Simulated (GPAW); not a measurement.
# Property calculation, with input and output: C$_{3}$H$_{4}$B

System: C$_{3}$H$_{4}$B, multiplicity 2.
Method: C09-vdW/plane waves, UKS, scalar-relativistic datasets (GPAW 26.7.0).

The atoms were displaced at random from an optimised geometry.

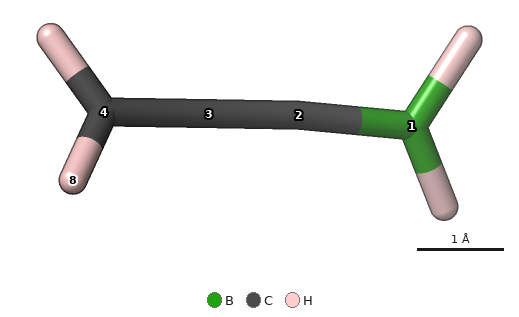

The input geometry (stick view, seen at a tilt; atoms are numbered from 1 in the order of the input).

Input (run.py):
```python
import numpy as np
from ase import Atoms
from ase.units import Bohr, Debye
from gpaw import GPAW, PW

positions_bohr = np.array(
              [[ -0.616393,   3.809932,  -0.195228],
               [ -0.231484,   1.010072,   0.008904],
               [  0.128278,  -1.189233,   0.028412],
               [  0.635470,  -3.794833,   0.084083],
               [ -0.353432,   4.850831,  -1.959650],
               [ -1.195575,   4.861946,   1.739801],
               [ -0.577064,  -4.966138,   1.245927],
               [  2.043450,  -4.671420,  -1.008615]])
mol = Atoms("BCCCHHHH", positions=positions_bohr * Bohr)
mol.center(vacuum=3.5)
mol.set_initial_magnetic_moments([1 / len(mol)] * len(mol))

calc = GPAW(mode=PW(400),
            xc={"name": "C09-vdW", "backend": "libvdwxc"},
            occupations={"name": "fermi-dirac", "width": 0.0, "fixmagmom": True},
            maxiter=100,
            symmetry="off",
            txt="-")
mol.calc = calc

energy = mol.get_potential_energy()
print(f"Energy: {energy:.5f} eV")
forces = mol.get_forces()
print("Forces (eV/Ang)")
for symbol, f in zip(mol.symbols, forces):
    print(f'{symbol:2} {f[0]:9.4f} {f[1]:9.4f} {f[2]:9.4f}')
dipole = mol.get_dipole_moment() / Debye
print(f"Dipole = {np.linalg.norm(dipole):.3f} D")
print("Moments:", mol.get_magnetic_moments().round(3))
```

Run on 1 thread of Arm Neoverse V2, 24 GiB of memory available, shared host.

Launched with:
```bash
OMP_NUM_THREADS=1 python run.py
```

Output:
```
__  _  _
 | _ |_)|_||  |
 |__||  | ||/\| - 26.7.0

units:  Angstrom and eV
cores:  1
OpenMP: False

Versions:
  Python: 3.12.14
  ASE:    3.29.0
  Numpy:  2.5.5
  Scipy:  1.18.1
  Libxc:  7.0.0

        _gpaw.cpython-312-aarch64-linux-gnu.so

Input parameters:
  mode=PW(ecut=400.0),
  maxiter=100,
  occupations=Occupations(name='fermi-dirac', width=0.0, fixmagmom=True),
  symmetry=Symmetry(point_group=False, time_reversal=False),
  xc=XC(name='C09-vdW', backend='libvdwxc')

Diagonalizing LCAO Hamiltonian
Converting LCAO to pw mode
        .--------------------.
       /|                    |
      / |                    |
     /  |                    |
    /   |                    |
   /    |                    |
  /     |     H              |
 *      |                    |
 |      |      B             |
 |      |     CH             |
 |      |   H C              |
 |      .-------H------------.
 |     /                    /
 |    /                    /
 |   /                    /
 |  /                    /
 | /                    /
 |/                    /
 *--------------------*

Atoms  # Å, Bohr magnetons
|   | symbol |        x |        y |        z |    initial magnetic moments |
|---|--------|----------|----------|----------|-----------------------------|
| 0 |      B | 3.806490 | 8.144096 | 4.433692 | ( 0.0000,  0.0000,  0.1250) |
| 1 |      C | 4.010175 | 6.662474 | 4.541714 | ( 0.0000,  0.0000,  0.1250) |
| 2 |      C | 4.200553 | 5.498652 | 4.552037 | ( 0.0000,  0.0000,  0.1250) |
| 3 |      C | 4.468947 | 4.119828 | 4.581497 | ( 0.0000,  0.0000,  0.1250) |
| 4 |      H | 3.945643 | 8.694916 | 3.500000 | ( 0.0000,  0.0000,  0.1250) |
| 5 |      H | 3.500000 | 8.700798 | 5.457665 | ( 0.0000,  0.0000,  0.1250) |
| 6 |      H | 3.827302 | 3.500000 | 5.196318 | ( 0.0000,  0.0000,  0.1250) |
| 7 |      H | 5.214018 | 3.655958 | 4.003266 | ( 0.0000,  0.0000,  0.1250) |

Unit cell  # Å
| periodic |        x |         y |        z |   lengths |    angles |
|----------|----------|-----------|----------|-----------|-----------|
|       no | 8.714018 |  0.000000 | 0.000000 |  8.714018 | 90.000000 |
|       no | 0.000000 | 12.200798 | 0.000000 | 12.200798 | 90.000000 |
|       no | 0.000000 |  0.000000 | 8.957665 |  8.957665 | 90.000000 |

Number of symmetries: 1
Symmetry operations  # r_c * U_cc + t_c -> r_c
|   | kind |            matrix            |
|---|------|------------------------------|
| 0 |  E   |  1, 0, 0,  0, 1, 0,  0, 0, 1 |

BZ-sampling:
  Number of BZ points: 1
  Number of IBZ points: 1

  Monkhorst-Pack size: [1, 1, 1]
  Monkhorst-Pack shift: [0, 0, 0]

K-points  # in reciprocal-cell coordinates
|   |                                coordinates |     weight |
|---|--------------------------------------------|------------|
| 0 | (  0.00000000,   0.00000000,   0.00000000) | 1.00000000 |

Plane wave coefficients: 8662
Cutoff: 400.0 eV

Spin-components: 2 (collinear spins)
Bands:           16
Projectors:      32
Spin-degeneracy: 1
Datatype:        float64

  Storage: CPU
  Wave functions: 4_434_944 bytes (4_434_944 per core)
  Projectors: 4_157_760 bytes (4_157_760 per core)

Parallelization:
  kpt:    1
  domain: 1
  band:   1

Density:
  Valence electrons: 19.0
  Components: 2
  Grid points: [42 60 42]
  Charge: 0.0  # |e|

Potential:
  Grid points: [42 60 42]

species:
  B:
    name:    Boron
    Z:       5.0
    valence: 3
    core:    2
    charge:  0.0  # [|e|]
    file:    B.PBE.gz
    compensation charges:
      type: gauss
      rc: 0.20  # [Å]
      lmax: 2
    cutoffs:
      filter: 1.14  # [Å]
      core: 1.38  # [Å]
    projectors
    | kind |    occ | energy [eV] | rcut [Å] |
    |------|--------|-------------|----------|
    |   2s |  2.000 |      -9.443 |    0.635 |
    |   2p |  1.000 |      -3.606 |    0.635 |
    |    s |        |      17.768 |    0.635 |
    |    p |        |      23.605 |    0.635 |
    |    d |        |       0.000 |    0.635 |

    Using partial waves for B as LCAO basis

  C:
    name:    Carbon
    Z:       6.0
    valence: 4
    core:    2
    charge:  0.0  # [|e|]
    file:    C.PBE.gz
    compensation charges:
      type: gauss
      rc: 0.20  # [Å]
      lmax: 2
    cutoffs:
      filter: 1.14  # [Å]
      core: 1.14  # [Å]
    projectors
    | kind |    occ | energy [eV] | rcut [Å] |
    |------|--------|-------------|----------|
    |   2s |  2.000 |     -13.751 |    0.635 |
    |   2p |  2.000 |      -5.284 |    0.635 |
    |    s |        |      13.461 |    0.635 |
    |    p |        |      21.927 |    0.635 |
    |    d |        |       0.000 |    0.635 |

    Using partial waves for C as LCAO basis

  H:
    name:    Hydrogen
    Z:       1.0
    valence: 1
    core:    0
    charge:  0.0  # [|e|]
    file:    H.PBE.gz
    compensation charges:
      type: gauss
      rc: 0.15  # [Å]
      lmax: 2
    cutoffs:
      filter: 0.85  # [Å]
      core: 0.53  # [Å]
    projectors
    | kind |    occ | energy [eV] | rcut [Å] |
    |------|--------|-------------|----------|
    |   1s |  1.000 |      -6.494 |    0.476 |
    |    s |        |      20.717 |    0.476 |
    |    p |        |       0.000 |    0.476 |

    Using partial waves for H as LCAO basis

Reference energy: -3802.334563  # eV

eigensolver:
  PPCG
  Converge bands: occupied
  niter=2

density mixing:
  MSR1-Mixer
  Pratt-step length: 0.05
  Maximum mixing coefficient: 0.75
  Old densities: 10
  SVD Regularization: 0.005
  Good broyden scale: 1.0
  Trust region scale: 1.0
  Backstep threshold: 4.0
  History deletion threshold: 6.0
  Fourier metric: weight=20.0, sigma=0.015

occupation numbers:
  Fixed magnetic moment: 1.000
  # Zero width

poisson solver:
  ecut: 3200.0  # eV

xc functional:
  name: vdW-C09 with libvdwxc
  Mode: serial
  Semilocal: GGA_X_C09X+LDA_C_PW with 2 nearest neighbor stencil
  Corresponding non-local functional: vdW-DF
  Local blocksize: 84 x 120 x 84
  PAW datasets: PBE

Initialization done in: 1.897 s

convergence criteria:
- Maximum [total energy] change in last 3 cyles: 0.0005 eV / valence electron
- Maximum integral of absolute [dens]ity change: 0.0001 electrons / valence electron
- Maximum integral of absolute [eigenst]ate change: 4e-08 eV^2 / valence electron
maximum number of iterations: 100

SCF iterations
|iter     |     time |      energy | eigst |  dens |  magmom |
|---------|----------|-------------|-------|-------|---------|
|iter:   1| 00:00:03 |  -40.452654 | +0.81 |       |  +0.9971|
|iter:   2| 00:00:04 |  -39.816787 | -0.83 | -0.47 |  +0.9973|
|iter:   3| 00:00:06 |  -35.968524 | -0.33 | -0.50 |  +0.9993|
|iter:   4| 00:00:08 |  -35.992434 | -0.88 | -1.07 |  +0.9996|
|iter:   5| 00:00:10 |  -35.707103 | -1.33 | -1.14 |  +0.9997|
|iter:   6| 00:00:12 |  -35.714919 | -2.73 | -1.51 |  +0.9999|
|iter:   7| 00:00:14 |  -35.716897 | -3.53 | -1.99 |  +1.0000|
|iter:   8| 00:00:16 |  -35.717689c| -4.07 | -2.27 |  +1.0000|
|iter:   9| 00:00:18 |  -35.717916c| -4.53 | -2.66 |  +1.0000|
|iter:  10| 00:00:20 |  -35.717965c| -5.07 | -3.08 |  +1.0000|
|iter:  11| 00:00:22 |  -35.717969c| -6.01 | -3.56 |  +1.0000|
|iter:  12| 00:00:24 |  -35.717969c| -7.15 | -4.07c|  +1.0000|
|iter:  13| 00:00:26 |  -35.717969c| -7.62c| -4.46c|  +1.0000|

Converged in 13 steps
SCF loop duration: 23.300 s (1.792 s/step)
Energy contributions relative to reference atoms: (reference = -3802.334563)

Energy contributions:
  Kinetic:          50.231272
  Coulomb:         -51.932135
  Zero:              0.020026
  External:          0.000000
  Xc:              -34.037133
  Entropy:           0.000000
  Spinorbit:         0.000000
  ----------------------------
  Free energy:     -35.717969
  Extrapolated:    -35.717969

dipole moment: (0.065269, -0.362112, -0.026874)  # |e|*Ang

Total magnetic moment: (0.000000, 0.000000, 1.000000)

Local magnetic moments
|        x |        y |         z |
|----------|----------|-----------|
| 0.000000 | 0.000000 |  0.018474 |  # B    0
| 0.000000 | 0.000000 |  0.102228 |  # C    1
| 0.000000 | 0.000000 | -0.030355 |  # C    2
| 0.000000 | 0.000000 |  0.217712 |  # C    3
| 0.000000 | 0.000000 |  0.002652 |  # H    4
| 0.000000 | 0.000000 |  0.003605 |  # H    5
| 0.000000 | 0.000000 | -0.005265 |  # H    6
| 0.000000 | 0.000000 | -0.004467 |  # H    7

Fermi levels: -3.120, -4.523
Eigenvalues  # (at kpt = [0.000, 0.000, 0.000])
| band index |      eig [eV] | occ [0-1] |      eig [eV] | occ [0-1] |
|------------|---------------|-----------|---------------|-----------|
|          0 |       -19.432 |     1.000 |       -19.156 |     1.000 |
|        ... |               |           |               |           |
|          2 |       -13.278 |     1.000 |       -13.061 |     1.000 |
|          3 |       -11.735 |     1.000 |       -11.514 |     1.000 |
|          4 |       -11.022 |     1.000 |       -10.794 |     1.000 |
|          5 |        -9.269 |     1.000 |        -9.133 |     1.000 |
|          6 |        -8.666 |     1.000 |        -8.444 |     1.000 |
|          7 |        -8.072 |     1.000 |        -7.705 |     1.000 |
|          8 |        -6.604 |     1.000 |        -6.446 |     1.000 |
|          9 |        -5.100 |     1.000 |        -3.946 |     0.000 |
|         10 |        -2.294 |     0.000 |        -1.868 |     0.000 |
|         11 |        -0.662 |     0.000 |        -0.639 |     0.000 |
|         12 |         0.317 |     0.000 |         0.333 |     0.000 |
|         13 |         0.385 |     0.000 |         0.396 |     0.000 |
|         14 |         0.623 |     0.000 |         0.721 |     0.000 |
|         15 |         1.105 |     0.000 |         1.131 |     0.000 |

Gap: 1.652 eV
Transition (v -> c):
  (s=1, k=0, n=9, [0.00, 0.00, 0.00]) -> (s=0, k=0, n=10, [0.00, 0.00, 0.00])
No difference between direct/indirect transitions
vacuum-level: 0.440  # V
Energy: -35.71797 eV

Forces  # eV/Ang
|        x |        y |        z |
|----------|----------|----------|
| -0.41021 | -1.97331 |  3.18785 |  # B    0
| -1.09993 |  6.84019 | -0.49444 |  # C    1
|  1.72723 | -8.24523 |  0.05286 |  # C    2
| -1.61531 |  2.47139 |  0.80153 |  # C    3
|  0.41302 |  1.59853 | -2.82607 |  # H    4
| -0.03845 |  0.18350 | -0.04539 |  # H    5
| -0.18508 | -0.33914 |  0.25246 |  # H    6
|  1.20884 | -0.53596 | -0.93804 |  # H    7

Force computation time: 0.347  # s
Forces (eV/Ang)
B    -0.4102   -1.9733    3.1879
C    -1.0999    6.8402   -0.4944
C     1.7272   -8.2452    0.0529
C    -1.6153    2.4714    0.8015
H     0.4130    1.5985   -2.8261
H    -0.0384    0.1835   -0.0454
H    -0.1851   -0.3391    0.2525
H     1.2088   -0.5360   -0.9380
Dipole = 1.772 D
Moments: [ 0.018  0.102 -0.03   0.218  0.003  0.004 -0.005 -0.004]
```

Key numbers:

```json
{"quantity": "outcome", "value": "converged"}
{"quantity": "energy relative to the program's reference atoms", "value": "−35.7180 eV"}
{"quantity": "largest force", "value": "8.424 eV/Å"}
{"quantity": "dipole moment", "value": "1.77 D"}
{"quantity": "wall time", "value": "26 s"}
{"quantity": "peak memory", "value": "0.67 GiB"}
```
